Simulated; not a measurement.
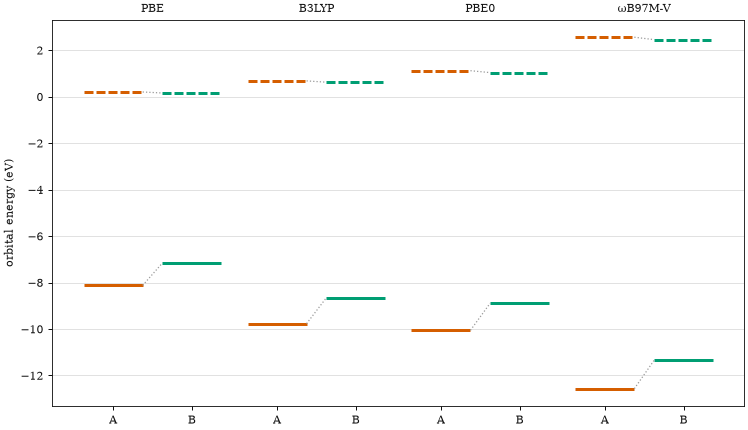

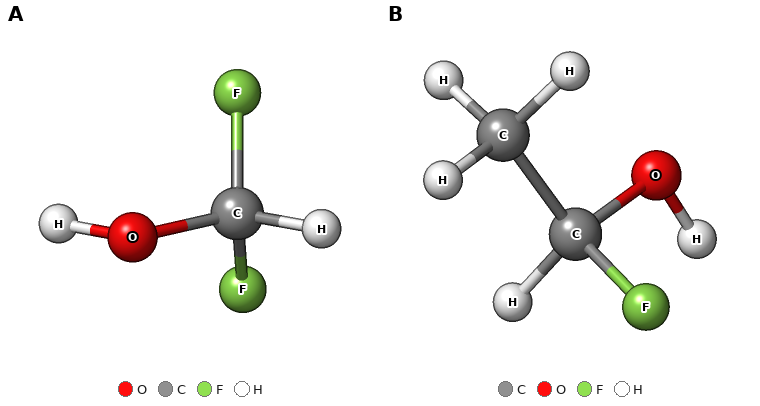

One change: A, CH₂F₂O (SMILES OC(F)F), becomes B, C₂H₅FO (SMILES C[C@@H](O)F). F on C is replaced by CH₃. HOMO (solid) and LUMO (dashed) computed in def2-TZVPP at PBE0-D4/def2-TZVP geometries, both minima by their frequencies, gas phase. Empty levels above zero depend strongly on the basis.

### What does the change do to HOMO and LUMO?

PBE: the HOMO rises by 0.96 eV, the LUMO falls by 0.04 eV, and the separation goes from 8.33 to 7.32 eV. B3LYP: the HOMO rises by 1.11 eV, the LUMO falls by 0.06 eV, and the separation goes from 10.45 to 9.29 eV. PBE0: the HOMO rises by 1.16 eV, the LUMO falls by 0.08 eV, and the separation goes from 11.17 to 9.93 eV. ωB97M-V: the HOMO rises by 1.22 eV, the LUMO falls by 0.10 eV, and the separation goes from 15.13 to 13.81 eV.

### Do the functionals agree on the effect?

They agree on the direction for both levels; the HOMO shift lies between 0.96 and 1.22 eV and the LUMO shift between −0.10 and −0.04 eV, while the separations themselves differ by up to 6.8 eV between functionals.
